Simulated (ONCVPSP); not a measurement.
**Cl: generating and testing an ONCV potential**

Aim: build the potential from the settings below, then test how well it stands in for the atom: other configurations, scattering, ghost states and the plane-wave cutoff that it needs.

Method: ONCVPSP 4.0.1.1 (patched build), PBE, scalar-relativistic.

## (1) Starting point

The settings as typed:

* element: chlorine (Cl, Z = 17)
* type: optimised norm-conserving Vanderbilt (ONCV)
* frozen core: [Ne]
* valence charge: 7
* reference configuration: 3s2 3p5
* partial waves: 3s: rc 1.30 bohr, ncon 4, nbas 8, qcut 5.1 1/bohr, 2 projectors, debl 3.2 Ha; 3p: rc 1.50 bohr, ncon 4, nbas 8, qcut 6.5 1/bohr, 2 projectors, debl 3.3 Ha; d scattering state at 0.2 Ha: rc 1.40 bohr, ncon 3, nbas 7, qcut 6.6 1/bohr, 3 projectors, debl 1.3 Ha
* local potential: polynomial inside 1.10 bohr (lpopt 5, dvloc0 6 Ha)
* core correction: Teter function, fcfact 4.75, rcfact 1.6

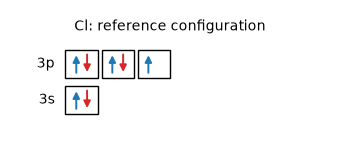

The outer shells as boxes. The arrows follow Hund's rule for the drawing; the calculation itself is spin-unpolarised.

The nodes and maxima of the atom's own shells, from an earlier all-electron run, set the scale for the radii.

All-electron outer shells of the reference configuration (PBE, scalar-relativistic, ld1.x):

```json
{"shell": "2s", "level (eV)": "-252.70", "outermost node (bohr)": "0.12", "outermost maximum (bohr)": "0.36"}
{"shell": "2p", "level (eV)": "-191.63", "outermost node (bohr)": "–", "outermost maximum (bohr)": "0.30"}
{"shell": "3s", "level (eV)": "-20.69", "outermost node (bohr)": "0.55", "outermost maximum (bohr)": "1.29"}
{"shell": "3p", "level (eV)": "-8.59", "outermost node (bohr)": "0.53", "outermost maximum (bohr)": "1.43"}
```

## (2) The generation run

The input, Cl.dat:

```
# ATOM AND REFERENCE CONFIGURATION
# atsym  z   nc   nv     iexc    psfile
  Cl 17.00    3    2        4      upf
#
#   n    l    f
    1    0    2.00
    2    0    2.00
    2    1    6.00
    3    0    2.00
    3    1    5.00
#
# PSEUDOPOTENTIAL AND OPTIMIZATION
# lmax
    2
#
#   l,   rc,      ep,       ncon, nbas, qcut
    0    1.30    0.00    4    8    5.10
    1    1.50    0.00    4    8    6.50
    2    1.40    0.20    3    7    6.60
#
# LOCAL POTENTIAL
# lloc, lpopt,  rc(5),   dvloc0
    4    5    1.10    6.00
#
# VANDERBILT-KLEINMAN-BYLANDER PROJECTORs
# l, nproj, debl
    0    2    3.20
    1    2    3.30
    2    3    1.30
#
# MODEL CORE CHARGE
# icmod, fcfact, rcfact
    3    4.75    1.60
#
# LOG DERIVATIVE ANALYSIS
# epsh1, epsh2, depsh
   -2.00    5.00    0.02
#
# OUTPUT GRID
# rlmax, drl
    6.00    0.01
#
# TEST CONFIGURATIONS
# ncnf
    4
# nvcnf
#   n    l    f
    2
    3    0    2.00
    3    1    4.00
#
    2
    3    0    2.00
    3    1    3.00
#
    2
    3    0    2.00
    3    1    2.00
#
    2
    3    0    2.00
    3    1    1.00
#
```

Launch:

```bash
$ oncvpsp.x < Cl.dat > Cl.out
```

The output, Cl.out (without the consistency checks and plot data):

```text
ONCVPSP  (Optimized Norm-Conservinng Vanderbilt PSeudopotential)
scalar-relativistic version 4.0.1.1, modified

#   n    l    f        energy (Ha)
    1    0    2.00    -1.0110868E+02
    2    0    2.00    -9.2864454E+00
    2    1    6.00    -7.0422518E+00
    3    0    2.00    -7.6041725E-01
    3    1    5.00    -3.1586689E-01

Reference configufation results
  iterations    23
  all-electron total energy (Ha)   -4.61433302D+02

Begin loop to  construct optimized pseudo wave functions
and semi-local pseudopoentials for all angular momenta

   Wellstate for l =  0  n =  5
     eigenvalue =   2.4396
     asymptotic potential =   2.9396
     half-point radius =  3.2166

Calculating optimized projector #   1

 for l=   0

    Fraction of norm inside rc  0.385149
    Optimizing pswf for qcut=   5.10 a_B^-1,  ecut=  12.98 Ha
    Residual kinetic energy error=  3.11D-03 Ha

    Energy error per electron        Cutoff
         Ha          eV             Ha
         0.01000     0.27211       10.62
         0.00100     0.02721       24.27
         0.00010     0.00272       87.92
         0.00001     0.00027      105.47

Calculating optimized projector #   2

 for l=   0

    Fraction of norm inside rc  0.080114
    Optimizing pswf for qcut=   5.10 a_B^-1,  ecut=  12.98 Ha
    Residual kinetic energy error=  5.02D-03 Ha

    Energy error per electron        Cutoff
         Ha          eV             Ha
         0.01000     0.27211       11.60
         0.00100     0.02721       24.89
         0.00010     0.00272       84.86
         0.00001     0.00027      139.85

   Wellstate for l =  1  n =  5
     eigenvalue =   2.9841
     asymptotic potential =   3.4841
     half-point radius =  3.1202

Calculating optimized projector #   1

 for l=   1

    Fraction of norm inside rc  0.387285
    Optimizing pswf for qcut=   6.50 a_B^-1,  ecut=  21.10 Ha
    Residual kinetic energy error=  2.78D-05 Ha

    Energy error per electron        Cutoff
         Ha          eV             Ha
         0.01000     0.27211        5.25
         0.00100     0.02721        9.16
         0.00010     0.00272       18.18
         0.00001     0.00027       35.08

Calculating optimized projector #   2

 for l=   1

    Fraction of norm inside rc  0.101340
    Optimizing pswf for qcut=   6.50 a_B^-1,  ecut=  21.10 Ha
    Residual kinetic energy error=  1.32D-04 Ha

    Energy error per electron        Cutoff
         Ha          eV             Ha
         0.01000     0.27211        7.53
         0.00100     0.02721       13.75
         0.00010     0.00272       22.05
         0.00001     0.00027       50.36

   Wellstate for l =  2  n =  3
     eigenvalue =   0.2000
     asymptotic potential =   0.7000
     half-point radius =  7.0791

   Wellstate for l =  2  n =  4
     eigenvalue =   1.5000
     asymptotic potential =   2.0000
     half-point radius =  3.2458

   Wellstate for l =  2  n =  5
     eigenvalue =   2.8000
     asymptotic potential =   3.3000
     half-point radius =  3.4519

Calculating optimized projector #   1

 for l=   2

    Fraction of norm inside rc  0.076394
    Optimizing pswf for qcut=   6.59 a_B^-1,  ecut=  21.73 Ha
    Residual kinetic energy error=  3.26D-04 Ha

    Energy error per electron        Cutoff
         Ha          eV             Ha
         0.01000     0.27211       12.11
         0.00100     0.02721       18.72
         0.00010     0.00272       40.47
         0.00001     0.00027      106.83

Calculating optimized projector #   2

 for l=   2

    Fraction of norm inside rc  0.231178
    Optimizing pswf for qcut=   6.59 a_B^-1,  ecut=  21.73 Ha
    Residual kinetic energy error=  4.27D-03 Ha

    Energy error per electron        Cutoff
         Ha          eV             Ha
         0.01000     0.27211       19.44
         0.00100     0.02721       26.23
         0.00010     0.00272       64.20
         0.00001     0.00027      132.19

Calculating optimized projector #   3

 for l=   2

    Fraction of norm inside rc  0.128239
    Optimizing pswf for qcut=   6.59 a_B^-1,  ecut=  21.73 Ha
    Residual kinetic energy error=  1.03D-02 Ha

    Energy error per electron        Cutoff
         Ha          eV             Ha
         0.01000     0.27211       21.81
         0.00100     0.02721       29.24
         0.00010     0.00272       87.59
         0.00001     0.00027      152.94

Construct Vanderbilt / Kleinmman-Bylander projectors

B matrix Hermiticity error, ll=   0
   1   2   -2.1588E-04

  Orthonormal projector coefficients  5.7533E+00  1.0697E+00

B matrix Hermiticity error, ll=   1
   1   2   -1.9481E-04

  Orthonormal projector coefficients  1.0682E+00  6.5986E-01

B matrix Hermiticity error, ll=   2
   1   2    3.2399E-05
   1   3   -5.6122E-05
   2   3    6.5091E-05

  Orthonormal projector coefficients -4.9444E+01 -6.3599E+00 -1.9113E+00

Model core correction analysis
  based on d2Exc/dn_idn_j

d2excae - all-electron derivatives

   -3.535949D-02   -2.919261D-02
   -2.919331D-02   -2.694469D-02

d2excps - pseudofunction derivatives with no core correction

   -3.707124D-02   -3.057705D-02
   -3.057810D-02   -2.789288D-02

rms 2nd derivative error    1.384147E-03

rmatch, rhocmatch    0.8246    3.0893

Teter function model core charge with specified parameters

d2excps - pseudofunction derivatives with core correction

   -3.192890D-02   -2.720102D-02
   -2.720150D-02   -2.573199D-02

rms 2nd derivative error    2.300727E-03

Pseudoatom total energy  -15.054565

Diagnostic tests using Vanderbilt-Kleinman-Bylander pseudopotentials
  1 or more projectors used as specified by nproj input data

   l    rcore       rmatch      e in        delta e   norm test  slope test

   0   1.3070993   1.3467857  -0.7604173  -0.0000081   1.0000504   1.0001170
   0   1.3070993   1.3467857   2.4395828   0.0000028   1.0002814   1.0002814

   1   1.5088989   1.5547123  -0.3158669  -0.0000019   1.0000377   1.0000713
   1   1.5088989   1.5547123   2.9841331   0.0000151   1.0002266   1.0002266

   2   1.4043791   1.4470191   0.2000000  -0.0003053   1.0000415   1.0000415
   2   1.4043791   1.4470191   1.5000000  -0.0001661   1.0000480   1.0000480
   2   1.4043791   1.4470191   2.8000000  -0.0000078   1.0001556   1.0001556

 Testing for bound ghosts
   n   l    E NL Schr. Eq   E Basis Diag.   E Cutoff

   1   0       -0.760425       -0.752408    152.60

   2   1       -0.315869       -0.304370    132.29

 Testing for highly-localized positive-energy ghosts
       l    <radius>/rc     E Basis Diag.   E Cutoff

       2        0.448791       60.409105    173.58  WARNING - GHOST(+)

Test configuration 0

   n   l     f        eae           eps        diff
   1   0  2.0000 -101.10868280
   2   0  2.0000   -9.28644538
   2   1  6.0000   -7.04225176
   3   0  2.0000   -0.76041725   -0.76042535   -8.10D-06
   3   1  5.0000   -0.31586689   -0.31586877   -1.87D-06

    Total energies and differences
      AE_ref= -4.61433302D+02  AE_tst= -4.61433302D+02  dif=  0.00D+00
      PS_ref= -1.50545648D+01  PS_tst= -1.50545648D+01  dif=  2.13D-14
      PSP excitation error= -2.13D-14

Test configuration 1

   n   l     f        eae           eps        diff
   1   0  2.0000 -101.58997250
   2   0  2.0000   -9.75782389
   2   1  6.0000   -7.51474620
   3   0  2.0000   -1.17943899   -1.17933770    1.01D-04
   3   1  4.0000   -0.71388463   -0.71368729    1.97D-04

    Total energies and differences
      AE_ref= -4.61433302D+02  AE_tst= -4.60923400D+02  dif=  5.10D-01
      PS_ref= -1.50545648D+01  PS_tst= -1.45446987D+01  dif=  5.10D-01
      PSP excitation error=  3.68D-05

Test configuration 2

   n   l     f        eae           eps        diff
   1   0  2.0000 -102.16287788
   2   0  2.0000  -10.31132582
   2   1  6.0000   -8.07035097
   3   0  2.0000   -1.65066312   -1.65041926    2.44D-04
   3   1  3.0000   -1.16439521   -1.16382171    5.74D-04

    Total energies and differences
      AE_ref= -4.61433302D+02  AE_tst= -4.59988241D+02  dif=  1.45D+00
      PS_ref= -1.50545648D+01  PS_tst= -1.36098437D+01  dif=  1.44D+00
      PSP excitation error=  3.41D-04

Test configuration 3

   n   l     f        eae           eps        diff
   1   0  2.0000 -102.81896836
   2   0  2.0000  -10.93703232
   2   1  6.0000   -8.69929363
   3   0  2.0000   -2.16371979   -2.16357855    1.41D-04
   3   1  2.0000   -1.65791535   -1.65701308    9.02D-04

    Total energies and differences
      AE_ref= -4.61433302D+02  AE_tst= -4.58580469D+02  dif=  2.85D+00
      PS_ref= -1.50545648D+01  PS_tst= -1.22027333D+01  dif=  2.85D+00
      PSP excitation error=  1.00D-03

Test configuration 4

   n   l     f        eae           eps        diff
   1   0  2.0000 -103.55345251
   2   0  2.0000  -11.62888412
   2   1  6.0000   -9.39564964
   3   0  2.0000   -2.71129017   -2.71223893   -9.49D-04
   3   1  1.0000   -2.18760453   -2.18713886    4.66D-04

    Total energies and differences
      AE_ref= -4.61433302D+02  AE_tst= -4.56660580D+02  dif=  4.77D+00
      PS_ref= -1.50545648D+01  PS_tst= -1.02835165D+01  dif=  4.77D+00
      PSP excitation error=  1.67D-03
```

Wall time 5.3 s (1 thread of Neoverse-N1, shared host).

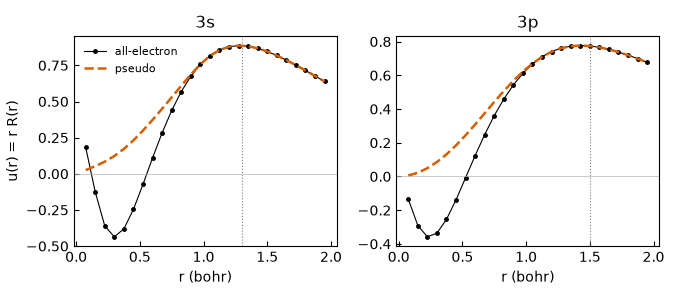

All-electron and pseudo partial waves (3s, 3p), with the matching radii dotted. The curves join 26 sampled radii.

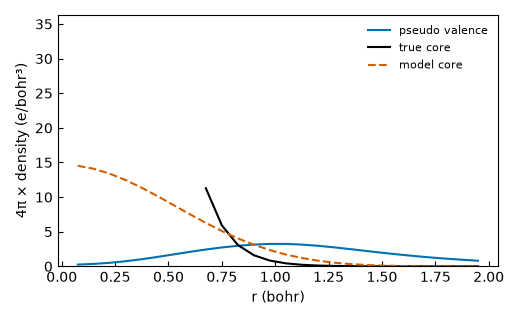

Valence density, true core and model core. The true core is left out near the nucleus, where the program caps it.

## (3) The configuration tests of the same run

The tests as a table, with energies relative to 3s2 3p5.

```tsv
valence configuration	charge	ΔE all-electron (eV)	error AE − PS (meV)
3s2 3p4	+1	13.875	+1.0
3s2 3p3	+2	39.322	+9.3
3s2 3p2	+3	77.629	+27
3s2 3p1	+4	129.872	+45
```

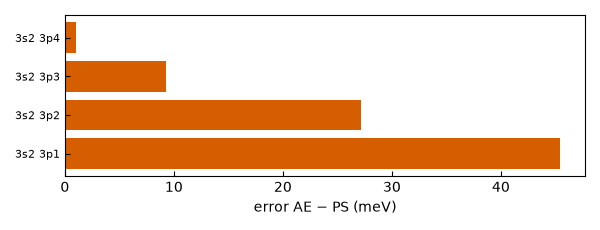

Error of the potential in each test configuration.

## (4) Logarithmic derivatives

Taken from the files of the generation run. The phase is arctan(r·R′/R) of the radial function R, unwrapped, with energies in Ha. A pole is an energy at which the radial function vanishes at the test radius. The pseudo phase is shifted by a multiple of π to meet the all-electron one at the reference energy. Levels narrower than the energy grid can be missing from the poles. The last column is the largest difference on the grid between −0.5 and +0.5 Ha.

| channel | radius (bohr) | reference (Ha) | poles AE | poles PS | window around the reference with phases within 0.05 rad (Ha) | largest difference near zero (rad) |
| --- | --- | --- | --- | --- | --- | --- |
| s | 1.32 | -0.76 | 3.20 | 3.20 | the whole range | 0.000 |
| p | 1.53 | -0.32 | 2.09 | 2.09 | the whole range | 0.000 |
| d | 1.42 | 0.20 | 2.98 | 2.98 | the whole range | 0.000 |

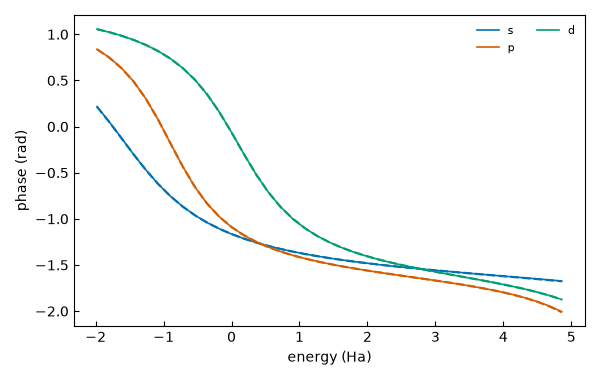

All-electron (solid) and pseudo (dashed) phases against energy.

## (5) Convergence and ghost test

Read off the output, the cutoffs (Ha) at which the residual kinetic energy of the hardest occupied pseudo-wave falls to 1 and 0.1 mHa per electron: 24 Ha and 88 Ha.

The program's own ghost test: no bound ghost flagged; GHOST(+) flagged for d at 1643.8 eV.

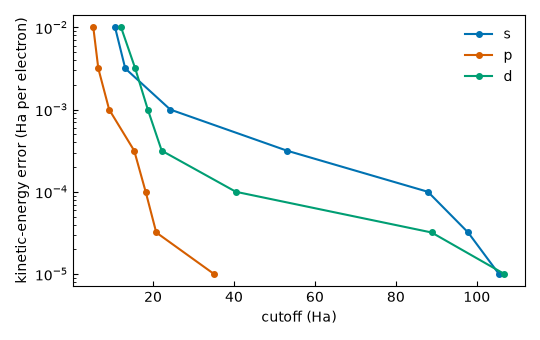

Convergence profile of the first projector's wave in each channel.

## (6) Summary of results

| quantity | value |
| --- | --- |
| cutoffs for 1 and 0.1 mHa per electron, occupied waves | 24 Ha and 88 Ha |
| bound ghosts | none found |
| GHOST(+) flags | d at 1644 eV |
| largest test error (AE − PS) | +45 meV, for 3s2 3p1 |
| largest phase difference near zero energy, channels read | 0.000 rad |
| rms error of d²Exc/dn², without and with the model core | 1.38 and 2.30 mHa |

What this shows: By total energies transferability is fair: the largest error is 45 meV on 129.9 eV, for 3s2 3p1. That test lies far up in energy; among those under 40 eV, nearer to bonding, the largest error is 9.3 meV. It counts as of middling hardness, with 24 Ha needed at the looser tolerance. The tighter tolerance needs 88 Ha, and converged work needs a cutoff nearer that. At the looser tolerance the 3s wave is the slowest; 3p needs 9 Ha. The program's ghost test flags no bound state. Near zero energy the phases of the channels with partial waves agree within 0.001 rad. The program also flags highly localised states, GHOST(+) (d).
